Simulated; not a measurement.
# 8 CH4 in a periodic box: molecular dynamics

Purpose: to see how the packed molecules move, order and perhaps react. The start is relaxed first. Runs: 300 steps of 0.75 fs under a Langevin thermostat at 1500 K; 200 steps of 0.5 fs under a Langevin thermostat at 1500 K. The molecules were packed at random to 0.384 g/cm³.

All numbers below are computed with an electronic-structure code (DFT LDA, plane waves, PAW, scalar-relativistic, no spin polarisation).

### 1 The structure to begin with

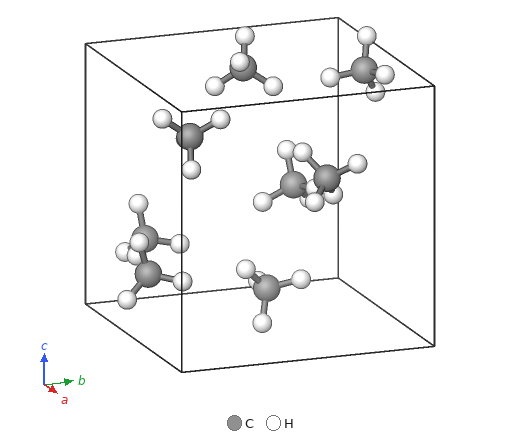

Start, viewed slightly off an axis; carbon grey, hydrogen white. Each atom of the cell is drawn once.

Its coordinates follow in the input file.

### 2 Preparing the start

input.yaml

```yaml
crystal:
  lattice:
    - [8.215003, 0.0, 0.0]
    - [0.0, 8.215003, 0.0]
    - [0.0, 0.0, 8.215003]
  atoms:
    - { symbol: C, position: [0.4419082, 0.0531833, 0.2090316] }
    - { symbol: H, position: [0.520806, 0.1582117, 0.1906363] }
    - { symbol: H, position: [0.448473, 0.0146103, 0.3357725] }
    - { symbol: H, position: [0.4814541, -0.04612, 0.1304873] }
    - { symbol: H, position: [0.3168997, 0.0860311, 0.1792303] }
    - { symbol: C, position: [0.7884536, 0.6277234, 0.6108494] }
    - { symbol: H, position: [0.8558531, 0.7226728, 0.67438] }
    - { symbol: H, position: [0.7167709, 0.5583461, 0.6982714] }
    - { symbol: H, position: [0.8735671, 0.5467339, 0.5492814] }
    - { symbol: H, position: [0.7076233, 0.6831407, 0.5214649] }
    - { symbol: C, position: [0.3763654, 0.9321539, 0.8874982] }
    - { symbol: H, position: [0.5043323, 0.9647812, 0.8999144] }
    - { symbol: H, position: [0.3110387, 0.966704, 0.9976478] }
    - { symbol: H, position: [0.3657089, 0.8012402, 0.8689978] }
    - { symbol: H, position: [0.3243817, 0.9958902, 0.7834328] }
    - { symbol: C, position: [0.1011544, 0.6510847, 0.0057781] }
    - { symbol: H, position: [0.1563615, 0.7658812, 0.0427666] }
    - { symbol: H, position: [0.1298447, 0.5573926, 0.0951809] }
    - { symbol: H, position: [0.1488399, 0.6152362, -0.1126921] }
    - { symbol: H, position: [-0.0304286, 0.6658288, -0.0021431] }
    - { symbol: C, position: [0.4114363, 0.4397229, 0.9551294] }
    - { symbol: H, position: [0.5191138, 0.3856101, 1.0105514] }
    - { symbol: H, position: [0.3274092, 0.4783059, 1.0502347] }
    - { symbol: H, position: [0.3520491, 0.3502213, 0.8773037] }
    - { symbol: H, position: [0.4471732, 0.5447543, 0.8824279] }
    - { symbol: C, position: [0.006098, 0.2053521, 0.2148251] }
    - { symbol: H, position: [-0.023463, 0.1908402, 0.3433154] }
    - { symbol: H, position: [-0.096832, 0.165903, 0.1410457] }
    - { symbol: H, position: [0.1124283, 0.1317437, 0.185331] }
    - { symbol: H, position: [0.0322588, 0.3329215, 0.1896082] }
    - { symbol: C, position: [0.7154204, 0.1133115, 0.802665] }
    - { symbol: H, position: [0.7938412, 0.0888222, 0.6985272] }
    - { symbol: H, position: [0.7640565, 0.2157174, 0.8715255] }
    - { symbol: H, position: [0.7105091, 0.0060276, 0.8805127] }
    - { symbol: H, position: [0.5932748, 0.1426786, 0.7600946] }
    - { symbol: C, position: [0.1684411, 0.7311407, 0.412797] }
    - { symbol: H, position: [0.1089127, 0.7273044, 0.5312701] }
    - { symbol: H, position: [0.2947201, 0.7687941, 0.4279641] }
    - { symbol: H, position: [0.1055606, 0.817805, 0.3345055] }
    - { symbol: H, position: [0.1645708, 0.6106594, 0.3574483] }
basis:
  ecutwfc: 420.0
kpoints:
  mp_grid: { grid: [1, 1, 1] }
hamiltonian:
  xc: lda
scf:
  occupations: { method: fermi_dirac, width: 0.05 }
  lower_state_search: "off"
relax:
  f_tol: 0.3
  max_steps: 15
  adjacent_minimum: "off"
output:
  write_density: true
  write_potential: true
  elf: true
  volumetric_format: npy
```

Started as:

```bash
$ dft run input.yaml --threads 1 --pin off --max-ram 3072MiB --backend cpu --events-out ev --progress --plain --runs-dir out
```

The program printed, cut to the lines that bear on the results:

```text
Warning: RAYON_NUM_THREADS=1 ignored (pool sized by the plan → 1); use --threads N
[...]
Pseudopotentials: kind: paw
Pseudopotential: C, paw, valence charge 4, recommended cutoff 420 eV (normal), C.paw
Pseudopotential: H, paw, valence charge 1, recommended cutoff 420 eV (normal), H.paw
Functional definition: SPW92
[...]
Crystal: 40 atoms, lattice volume = 554.400 Å³
Basis set: ecut = 420 eV, 10827 PW (Γ)
Bands: 72, of which v1, the nominal top of the filled ones, is band 32 counted from 1 (31 counted from 0)
Symmetry: 1 space group operations
Space group: P1 (ITA 1), of the structure as read, at distance tolerance 8.2e-5 Å
k-points: 1
[...]
SCF iter   1: F=—  HF=-2449.518337 eV  |F-HF|=—  |Δ(HF+E_count)|=         —  Δρ=7.69e-3  dr2=2.17e-1  ethr=1.77e-3  ⟨swp⟩=6.0  Hψ=355  notcnv=0  defer=21
[...]
relax step   1: F+E_penalty+E_count = -2449.47370543 eV  Δ(F+E_penalty+E_count) = +0.000e0 eV  max|allowed force component| = 6.410e-1 eV/Å  Δτ_max = 0.0000 Å  (6 SCF iters, dr2 threshold 1.00e-4 eV, accepted)
[...]
relax step   2: F+E_penalty+E_count = -2449.88663477 eV  Δ(F+E_penalty+E_count) = -4.129e-1 eV  max|allowed force component| = 1.797e-1 eV/Å  Δτ_max = 0.1950 Å  (7 SCF iters, accepted)
NSCF: frozen V_eff on 1 k-points
[...]
SCF converged after 7 iterations
Free energy (F): -2449.886635 eV
[...]
E sigma→0 (E₀):  -2449.886635 eV
Fermi energy:    -2.873123 eV
[...]
```

### 3 The log goes on: start relaxed

The log, continued:

```text
  E_core_change = 0.502660  (= ΣΔE_core)
  E_smearing   = -0.000000  (= −TS)
  E_closure    = 0.000000  (closes the sum)
  Σ components = -2449.886635   (vs F -2449.886635, Δ=0.00e0)
--- Forces (eV/Å), atoms counted from 1 ---
  atom   1  C      0.06793498     0.03909274     0.11281382
  atom   2  H      0.08262527     0.06209033     0.06809193
  atom   3  H      0.04505907     0.07157566     0.16596585
  atom   4  H      0.07183632    -0.11081109     0.02968665
  atom   5  H      0.00099703    -0.00113448     0.05227763
  atom   6  C     -0.01013712    -0.00714268     0.01430598
  atom   7  H      0.04680632     0.06248078     0.05769900
  atom   8  H     -0.05779536    -0.05250003     0.06586183
  atom   9  H      0.05359178    -0.04648464    -0.02973786
  atom  10  H     -0.04505963     0.03968262    -0.04708703
  atom  11  C      0.03811932    -0.02625067    -0.13780483
  atom  12  H     -0.06162102    -0.00873563    -0.03594956
  atom  13  H     -0.17235086     0.01338344     0.01555400
  atom  14  H     -0.07463626    -0.09445642    -0.11136311
  atom  15  H     -0.04950850    -0.03656613    -0.17966486
  atom  16  C     -0.12653530     0.01887345    -0.02394407
  atom  17  H     -0.02776592     0.01465602     0.03183093
  atom  18  H     -0.07360520    -0.06707531     0.05658618
  atom  19  H     -0.03196263    -0.03152107    -0.05278208
  atom  20  H     -0.14321081     0.04011535    -0.02437065
  atom  21  C      0.08154085    -0.05288712    -0.00553274
  atom  22  H      0.12657658    -0.08204135    -0.03049940
  atom  23  H      0.01032420     0.00137940     0.09215370
  atom  24  H     -0.00640483    -0.07165816    -0.02281487
  atom  25  H      0.06300103     0.04409660    -0.03825423
  atom  26  C     -0.05841669     0.01641567     0.01054735
  atom  27  H     -0.03075584    -0.00181558     0.07479700
  atom  28  H     -0.09446786    -0.00211916    -0.05219596
  atom  29  H      0.04210673    -0.05685450    -0.03288461
  atom  30  H      0.00567590     0.07987490    -0.02631768
  atom  31  C      0.06028304     0.07043354    -0.02628838
  atom  32  H      0.09893178     0.01861476    -0.08365588
  atom  33  H      0.08582103     0.10830488     0.02953234
  atom  34  H      0.05871657    -0.05769070     0.05134943
  atom  35  H     -0.01239378     0.03974314    -0.01548749
  atom  36  C      0.01715009     0.02810776     0.05035562
  atom  37  H     -0.02841277     0.01471115     0.07573307
  atom  38  H      0.08849648     0.03745317    -0.00265857
  atom  39  H     -0.03932008     0.05474062    -0.05043781
  atom  40  H     -0.00120898    -0.06819803    -0.02546799
  max |Σ_I F_I| component: 1.17e-4 eV/Å
--- Band table (eV) ---
  k-point 0: bands = ["-15.1603", "-14.8307", "-14.7621", "-14.6987", "-14.6743", "-14.5439", "-14.4707", "-14.2897", "-8.1873", "-8.0704", "-7.9580", "-7.8428", "-7.7432", "-7.6373", "-7.4410", "-7.4111", "-7.3443", "-7.3314", "-7.1984", "-7.1312", "-7.1236", "-7.0839", "-7.0299", "-7.0198", "-6.9730", "-6.8243", "-6.6935", "-6.6550", "-6.6452", "-6.4864", "-6.3193", "-6.2090", "0.4574", "2.3366", "2.4487", "2.6584", "2.6962", "2.8053", "2.8303", "2.9915", "3.3698", "3.4082", "3.5018", "3.5457", "3.7046", "3.8525", "3.9423", "4.0878", "4.5341", "4.5929", "4.7411", "4.8467", "5.1871", "5.3125", "5.4359", "5.6650", "5.7115", "6.0588", "6.1004", "6.2303", "6.5292", "6.5401", "6.6332", "6.7196", "6.8642", "7.0927", "7.1496", "7.2760", "7.4156", "7.5227", "7.6630", "7.7353"]
--- Relaxed structure (2 steps of the walk, 2 accepted, 0 SCFs on fresh bases) ---
  F+E_penalty+E_count = -2449.88663477 eV   max|allowed force component| = 1.797e-1 eV/Å
  atoms:
    - { symbol: C, position: [0.44916256316250863, 0.05575787419476371, 0.22369117147867354] }
    - { symbol: H, position: [0.5267892492994233, 0.16134777722018753, 0.19892735032060616] }
    - { symbol: H, position: [0.4532355369924549, 0.022636672891693656, 0.3524351251486895] }
    - { symbol: H, position: [0.49001099393855396, -0.04654964328988502, 0.14959418502416116] }
    - { symbol: H, position: [0.3241141690232393, 0.08640217887610604, 0.18935734724287084] }
    - { symbol: C, position: [0.7882376995977715, 0.6276354129900701, 0.6116643421807015] }
    - { symbol: H, position: [0.8560433428153194, 0.7229219163178632, 0.6757528311336336] }
    - { symbol: H, position: [0.7158473929977079, 0.5577339286273005, 0.699185143975954] }
    - { symbol: H, position: [0.8738726251006651, 0.5464473332825247, 0.5496818134158044] }
    - { symbol: H, position: [0.7074003428759887, 0.683644798751418, 0.5217039812423028] }
    - { symbol: C, position: [0.3669335387609926, 0.9264166599284467, 0.8735847097744741] }
    - { symbol: H, position: [0.4935118510298219, 0.9616593634482107, 0.8942654331959496] }
    - { symbol: H, position: [0.2960264026413954, 0.9615235413811806, 0.9800046941591393] }
    - { symbol: H, position: [0.35991870962616235, 0.794583238135342, 0.8574304676736849] }
    - { symbol: H, position: [0.32023780726402534, 0.98997622488266, 0.7663421389559582] }
    - { symbol: C, position: [0.09352362609800546, 0.6523614545981326, 0.005472745447880465] }
    - { symbol: H, position: [0.1520947105268163, 0.7658528381534191, 0.043391605803233875] }
    - { symbol: H, position: [0.11942411516020689, 0.5581212524532807, 0.09588190526960011] }
    - { symbol: H, position: [0.14324812937604922, 0.6147695291477124, -0.1123367872195461] }
    - { symbol: H, position: [-0.03814182284563568, 0.6697103385038903, -0.003917609771245083] }
    - { symbol: C, position: [0.41749355165441343, 0.4362603145036333, 0.9547316077311437] }
    - { symbol: H, position: [0.5267434449977788, 0.3807556835145898, 1.0068777128474033] }
    - { symbol: H, position: [0.3360775790753009, 0.474387922456532, 1.052643272931617] }
    - { symbol: H, position: [0.35425102904387673, 0.3478136962760254, 0.8774982008946521] }
    - { symbol: H, position: [0.45082857135997345, 0.5431722663289709, 0.8822210679692506] }
    - { symbol: C, position: [0.0034680842147465254, 0.20618707366074304, 0.2146746327670823] }
    - { symbol: H, position: [-0.025299329621246994, 0.19152600410077092, 0.34396496674268606] }
    - { symbol: H, position: [-0.10024306504896906, 0.16728569340147106, 0.14059704586135] }
    - { symbol: H, position: [0.1093677128572896, 0.1313230110412273, 0.18469057901553176] }
    - { symbol: H, position: [0.03124064040213351, 0.3340485742062997, 0.18905797319075363] }
    - { symbol: C, position: [0.7214970394163559, 0.11689871174968224, 0.8011967526078287] }
    - { symbol: H, position: [0.7991922648708327, 0.09243942052801221, 0.6958323519109174] }
    - { symbol: H, position: [0.7692964773641856, 0.2201474876996721, 0.870508487844471] }
    - { symbol: H, position: [0.7189322641362954, 0.00889705003086122, 0.8793024721541723] }
    - { symbol: H, position: [0.5978049619951116, 0.14461072491380858, 0.7599795798112909] }
    - { symbol: C, position: [0.16891444984739132, 0.7319939838115599, 0.4135904104531945] }
    - { symbol: H, position: [0.10925842700725229, 0.728564213122784, 0.5326629689979242] }
    - { symbol: H, position: [0.2959119099335698, 0.7698849370349026, 0.42787874882226623] }
    - { symbol: H, position: [0.1053964940383788, 0.818473575818357, 0.33448128266672655] }
    - { symbol: H, position: [0.16476340901385747, 0.6107391653057798, 0.35836629032721073] }
```

It took 4.5 s on 1 thread of Intel Xeon Platinum 8488C (Sapphire Rapids), shared host; peak memory 0.49 GiB.

The steps of the relaxation:

```tsv
step	energy from step 1 (eV/cell)	largest force component (eV/Å)
1	0.0000	0.6410
2	-0.4129	0.1797
```

Step 1 is the start.

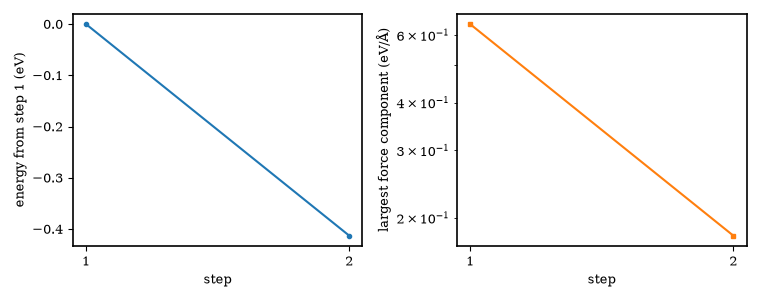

How energy and force went from step to step.

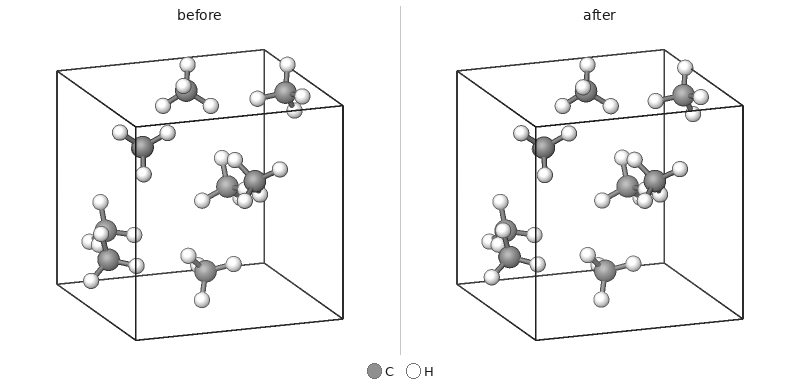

The structure before (left) and after (right), drawn at the same scale. Each atom of the cell is drawn once.

The atom that moved most is H13, by 0.20 Å.

(Part 1 of 3 ends here.)
